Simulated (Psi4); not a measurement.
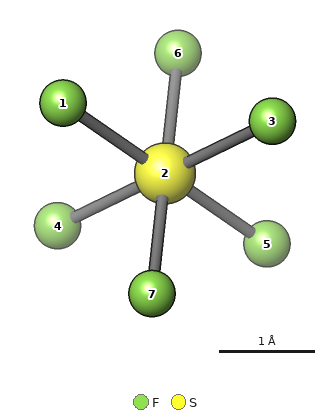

Fig. 1: The input geometry (ball-and-stick view, seen at a tilt; atoms are numbered from 1 in the order of the input). Bond lengths as drawn: F–S 1.57 Å.

# SF6: single-point calculation

System: SF6, SMILES FS(F)(F)(F)(F)F.
Method: CAM-B3LYP/cc-pCVTZ, RKS (Psi4 1.11).

The geometry comes from this level: PBE0-D4/def2-TZVP.

## The input (input.dat)
```
memory 1600 MB

molecule geom {
  0 1
  F     -0.566040    -1.308390     0.646140
  S      0.000000     0.000000     0.000000
  F      1.164640     0.012530     1.045590
  F     -1.164600    -0.012550    -1.045640
  F      0.565990     1.308430    -0.646120
  F     -0.879260     0.858880     0.969040
  F      0.879260    -0.858900    -0.969010
  symmetry c1
}

set globals {
  puream true
  scf_type df
  dft_radial_points 99
  dft_spherical_points 590
}

energy("cam-b3lyp/cc-pCVTZ")
```

Command:
```bash
psi4 -i input.dat -o output.dat -n 1
```

## The program's output
```
Psi4 1.11 release

   => Loading Basis Set <=

    Name: CC-PCVTZ
    Role: ORBITAL
    Keyword: BASIS

         ---------------------------------------------------------
                                   SCF
                              RKS Reference
                        1 Threads,   1525 MiB Core
         ---------------------------------------------------------

  ==> Geometry <==

    Molecular point group: c1
    Full point group: C1

    Geometry (in Angstrom), charge = 0, multiplicity = 1:

       Center              X                  Y                   Z               Mass
    ------------   -----------------  -----------------  -----------------  -----------------
         F           -0.566038698405    -1.308390000000     0.646140000000    18.998403162730
         S            0.000001301595     0.000000000000     0.000000000000    31.972071174400
         F            1.164641301595     0.012530000000     1.045590000000    18.998403162730
         F           -1.164598698405    -0.012550000000    -1.045640000000    18.998403162730
         F            0.565991301595     1.308430000000    -0.646120000000    18.998403162730
         F           -0.879258698405     0.858880000000     0.969040000000    18.998403162730
         F            0.879261301595    -0.858900000000    -0.969010000000    18.998403162730

  Running in c1 symmetry.

  Rotational constants: A =      0.09055  B =      0.09055  C =      0.09055 [cm^-1]
  Rotational constants: A =   2714.62848  B =   2714.62510  C =   2714.61340 [MHz]
  Nuclear repulsion =  565.564093798421709

  Charge       = 0
  Multiplicity = 1
  Electrons    = 70
  Nalpha       = 35
  Nbeta        = 35

  ==> Algorithm <==

  SCF Algorithm Type is DF.
  DIIS enabled.
  MOM disabled.
  Fractional occupation disabled.
  Guess Type is SAD.
  Energy threshold   = 1.00e-06
  Density threshold  = 1.00e-06
  Integral threshold = 1.00e-12

  ==> Primary Basis <==

  Basis Set: CC-PCVTZ
    Blend: CC-PCVTZ
    Number of shells: 109
    Number of basis functions: 317
    Number of Cartesian functions: 363
    Spherical Harmonics?: true
    Max angular momentum: 3

  ==> DFT Potential <==

   => LibXC <=

    Version 7.1.2

   => Composite Functional: CAM-B3LYP <=

    CAM-B3LYP Hyb-GGA Exchange-Correlation Functional

    Deriv               =              1
    GGA                 =           TRUE
    Meta                =          FALSE

    Exchange Hybrid     =           TRUE
    MP2 Hybrid          =          FALSE

   => Exchange Functionals <=

    0.3500         Becke 88 [omega = 0.3300]
    0.4600   Short-range recipe for B88 functional - erf [omega = 0.3300]

   => Exact (HF) Exchange <=

    0.4600            HF,LR [omega = 0.3300]
    0.1900               HF

   => Correlation Functionals <=

    0.1900   Vosko, Wilk & Nusair (VWN5)
    0.8100   Lee, Yang & Parr

   => LibXC Density Thresholds  <==

    XC_HYB_GGA_XC_CAM_B3LYP:  1.00E-14

   => Molecular Quadrature <=

    Radial Scheme          =       TREUTLER
    Pruning Scheme         =           NONE
    Nuclear Scheme         =       TREUTLER

    Blocking Scheme        =         OCTREE
    BS radius alpha        =              1
    Pruning alpha          =              1
    Radial Points          =             99
    Spherical Points       =            590
    Total Points           =         389334
    Total Blocks           =           2793
    Max Points             =            256
    Max Functions          =            240
    Weights Tolerance      =       1.00E-15

   => Loading Basis Set <=

    Name: (CC-PCVTZ AUX)
    Role: JKFIT
    Keyword: DF_BASIS_SCF

  ==> Integral Setup <==

  DFHelper Memory: AOs need 1.102 GiB; user supplied 1.102 GiB.
  SCF_SUBTYPE=INCORE selected. In-core MEM_DF algorithm will be used.
  Using in-core AOs.

  ==> MemDFJK: Density-Fitted J/K Matrices <==

    J tasked:                   Yes
    K tasked:                   Yes
    wK tasked:                  Yes
    Omega:                3.300E-01
    Memory [MiB]:              1128
    Algorithm:                 Core
    Schwarz Cutoff:           1E-12
    Mask sparsity (%):      18.6209
    Fitting Condition:        1E-10

   => Auxiliary Basis Set <=

  Basis Set: (CC-PCVTZ AUX)
    Blend: DEF2-UNIVERSAL-JKFIT
    Number of shells: 188
    Number of basis functions: 590
    Number of Cartesian functions: 713
    Spherical Harmonics?: true
    Max angular momentum: 4

  Cached 0.9% of DFT collocation blocks in 0.014 [GiB].

  Minimum eigenvalue in the overlap matrix is 2.2854442225E-03.
  Reciprocal condition number of the overlap matrix is 4.6001477261E-04.
    Using symmetric orthogonalization.

  ==> Pre-Iterations <==

  SCF Guess: Superposition of Atomic Densities via on-the-fly atomic UHF (no occupation information).

   -------------------------
    Irrep   Nso     Nmo
   -------------------------
     A        317     317
   -------------------------
    Total     317     317
   -------------------------

  ==> Iterations <==

                           Total Energy        Delta E     RMS |[F,P]|

   @DF-RKS iter SAD:  -997.80111141045109   -9.97801e+02   0.00000e+00
   @DF-RKS iter   1:  -997.06726288767663    7.33849e-01   3.07524e-03 ADIIS/DIIS
   @DF-RKS iter   2:  -996.87775667754181    1.89506e-01   4.21055e-03 ADIIS/DIIS
   @DF-RKS iter   3:  -997.34531832609139   -4.67562e-01   1.79908e-04 ADIIS/DIIS
   @DF-RKS iter   4:  -997.34563723364499   -3.18908e-04   3.30288e-05 DIIS
   @DF-RKS iter   5:  -997.34566781846274   -3.05848e-05   8.24366e-06 DIIS
   @DF-RKS iter   6:  -997.34566991064094   -2.09218e-06   1.21988e-06 DIIS
   @DF-RKS iter   7:  -997.34566998681225   -7.61713e-08   1.54387e-07 DIIS
  Energy and wave function converged.

  ==> Post-Iterations <==

   Electrons on quadrature grid:
      Ntotal   =   70.0000012877 ; deviation = 1.288e-06

    Orbital Energies [Eh]
    ---------------------

    Doubly Occupied:

       1A    -89.347436     2A    -24.823474     3A    -24.823471
       4A    -24.823470     5A    -24.823467     6A    -24.823466
       7A    -24.823451     8A     -8.376852     9A     -6.342187
      10A     -6.342186    11A     -6.342186    12A     -1.503238
      13A     -1.377248    14A     -1.377242    15A     -1.377242
      16A     -1.323873    17A     -1.323870    18A     -0.899632
      19A     -0.751939    20A     -0.751936    21A     -0.751935
      22A     -0.652052    23A     -0.652051    24A     -0.652050
      25A     -0.609115    26A     -0.609112    27A     -0.557475
      28A     -0.557474    29A     -0.557472    30A     -0.554636
      31A     -0.554635    32A     -0.554632    33A     -0.509887
      34A     -0.509887    35A     -0.509886

    Virtual:

      36A      0.008722    37A      0.186522    38A      0.186528
      39A      0.186532    40A      0.279126    41A      0.308432
      42A      0.308434    43A      0.308434    44A      0.419275
      45A      0.419276    46A      0.419280    47A      0.589700
      48A      0.589701    49A      0.653004    50A      0.653005
      51A      0.653006    52A      0.700885    53A      0.700891
      54A      0.700892    55A      0.742875    56A      0.826474
      57A      0.826476    58A      0.826481    59A      0.936608
      60A      0.936612    61A      1.006470    62A      1.006471
      63A      1.006471    64A      1.093047    65A      1.093052
      66A      1.093053    67A      1.198621    68A      1.198632
      69A      1.263726    70A      1.385641    71A      1.385648
      72A      1.385662    73A      1.397245    74A      1.397251
      75A      1.397251    76A      1.487580    77A      1.487582
      78A      1.487585    79A      1.650339    80A      1.650350
      81A      1.730634    82A      1.751429    83A      1.751437
      84A      1.751452    85A      1.977161    86A      1.977164
      87A      1.977165    88A      1.978371    89A      1.978372
      90A      2.080343    91A      2.114417    92A      2.114422
      93A      2.114432    94A      2.190047    95A      2.190050
      96A      2.190053    97A      2.324857    98A      2.360140
      99A      2.459282   100A      2.459295   101A      2.459297
     102A      2.525254   103A      2.525262   104A      2.803867
     105A      2.803881   106A      2.803887   107A      2.833846
     108A      2.833854   109A      2.833861   110A      2.841293
     111A      2.841299   112A      2.865962   113A      2.865977
     114A      2.865988   115A      3.034455   116A      3.197540
     117A      3.197544   118A      3.197546   119A      4.510155
     120A      4.510156   121A      4.510159   122A      4.551979
     123A      4.551985   124A      4.551988   125A      4.580882
     126A      4.580889   127A      4.580898   128A      4.657065
     129A      4.657069   130A      4.657073   131A      4.909950
     132A      4.909952   133A      5.077943   134A      5.633962
     135A      5.633973   136A      5.633973   137A      6.134707
     138A      6.134712   139A      6.525074   140A      6.525087
     141A      6.525091   142A      6.534248   143A      6.772661
     144A      6.772662   145A      6.795051   146A      6.795052
     147A      6.795054   148A      6.799232   149A      6.799233
     150A      6.799234   151A      6.829355   152A      6.829357
     153A      6.831913   154A      6.832285   155A      6.832288
     156A      6.832289   157A      6.859717   158A      6.859719
     159A      6.859722   160A      6.867523   161A      6.867526
     162A      6.867528   163A      6.870353   164A      6.870355
     165A      6.870357   166A      6.873528   167A      6.873532
     168A      6.873534   169A      6.882673   170A      6.900326
     171A      6.900328   172A      6.900331   173A      6.905536
     174A      6.905537   175A      6.905538   176A      7.039109
     177A      7.135709   178A      7.135712   179A      7.225757
     180A      7.225759   181A      7.225764   182A      7.474082
     183A      7.474087   184A      7.474088   185A      8.019459
     186A      8.019460   187A      8.019462   188A      8.261835
     189A      8.261841   190A      8.288481   191A      8.288487
     192A      8.288489   193A      8.338259   194A      8.338265
     195A      8.339142   196A      8.341757   197A      8.344359
     198A      8.344363   199A      8.344366   200A      8.463130
     201A      8.463132   202A      8.463135   203A      8.631872
     204A      8.631874   205A      8.691513   206A      8.691518
     207A      8.691522   208A      8.778783   209A      8.778787
     210A      8.778792   211A      8.940538   212A      8.940548
     213A      8.940553   214A      8.963363   215A      9.064481
     216A      9.064485   217A      9.064495   218A      9.574310
     219A      9.574318   220A     10.607386   221A     10.607396
     222A     10.607401   223A     14.172109   224A     30.544274
     225A     30.554225   226A     30.554227   227A     30.554231
     228A     30.567069   229A     30.567070   230A     30.567074
     231A     30.832217   232A     30.832221   233A     30.832222
     234A     30.841796   235A     30.841799   236A     30.841802
     237A     30.883197   238A     30.883201   239A     30.883205
     240A     30.946884   241A     30.946888   242A     30.946891
     243A     31.193690   244A     31.269770   245A     31.269779
     246A     31.811753   247A     31.811758   248A     31.811761
     249A     33.711612   250A     33.711626   251A     34.027642
     252A     34.027658   253A     34.027668   254A     34.062042
     255A     38.063472   256A     38.063473   257A     38.063473
     258A     38.427181   259A     38.427186   260A     45.998575
     261A     45.998579   262A     45.998583   263A     51.783559
     264A     51.783572   265A     51.783581   266A     51.787042
     267A     51.787046   268A     51.807619   269A     51.807622
     270A     51.807638   271A     51.808124   272A     51.809814
     273A     51.845989   274A     51.846008   275A     51.846016
     276A     51.866531   277A     51.866542   278A     51.901713
     279A     51.901726   280A     51.901757   281A     51.950866
     282A     51.950880   283A     51.950911   284A     52.015899
     285A     52.015914   286A     52.015928   287A     52.030324
     288A     52.042093   289A     52.042135   290A     52.086501
     291A     52.086522   292A     52.086573   293A     84.346851
     294A    168.082500   295A    168.082504   296A    168.082504
     297A    168.099513   298A    168.099516   299A    168.099518
     300A    168.113668   301A    168.113671   302A    168.113673
     303A    168.168515   304A    168.168519   305A    168.168521
     306A    168.341793   307A    168.411958   308A    168.411961
     309A    168.768925   310A    168.768927   311A    168.768929
     312A    179.713197   313A    179.713201   314A    180.092591
     315A    180.092599   316A    180.092600   317A    180.241205

    Final Occupation by Irrep:
              A
    DOCC [    35 ]
    NA   [    35 ]
    NB   [    35 ]

  @DF-RKS Final Energy:  -997.34566998681225

   => Energetics <=

    Nuclear Repulsion Energy =            565.5640937984217089
    One-Electron Energy =               -2509.4947943219835906
    Two-Electron Energy =                1013.2732346275571444
    DFT Exchange-Correlation Energy =     -66.6882040908075027
    Empirical Dispersion Energy =           0.0000000000000000
    VV10 Nonlocal Energy =                  0.0000000000000000
    Total Energy =                       -997.3456699868122541

Computation Completed

Properties will be evaluated at   0.000000,   0.000000,   0.000000 [a0]

Properties computed using the SCF density matrix

 Multipole Moments:

 ------------------------------------------------------------------------------------
     Multipole            Electronic (a.u.)      Nuclear  (a.u.)        Total (a.u.)
 ------------------------------------------------------------------------------------

 L = 1.  Multiply by 2.5417464519 to convert [e a0] to [Debye]
 Dipole X            :          0.0000090            0.0000021            0.0000111
 Dipole Y            :         -0.0000081            0.0000000           -0.0000081
 Dipole Z            :          0.0000006            0.0000000            0.0000006
 Magnitude           :                                                    0.0000137

 ------------------------------------------------------------------------------------

	total time  =         45 seconds =       0.75 minutes

    Psi4 run time: 0:00:45.02
```

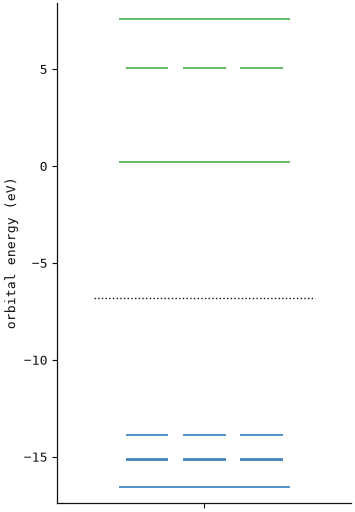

Fig. 2: Orbital energies near the frontier; the dotted line parts filled from empty levels, and levels within 0.02 eV of each other stand side by side. Highest filled −13.87 eV, lowest empty 0.24 eV, 14.11 eV apart.

## Results in brief

- outcome: converged
- total energy: −997.345670 hartree
- basis functions: 317
- HOMO: −13.87 eV
- LUMO: 0.24 eV
- dipole moment: 0.00 D
- hardware: 1 thread of AMD EPYC (Zen 3), 24 GiB of memory available, shared host
- wall time: 47 s
- peak memory: 1.5 GiB
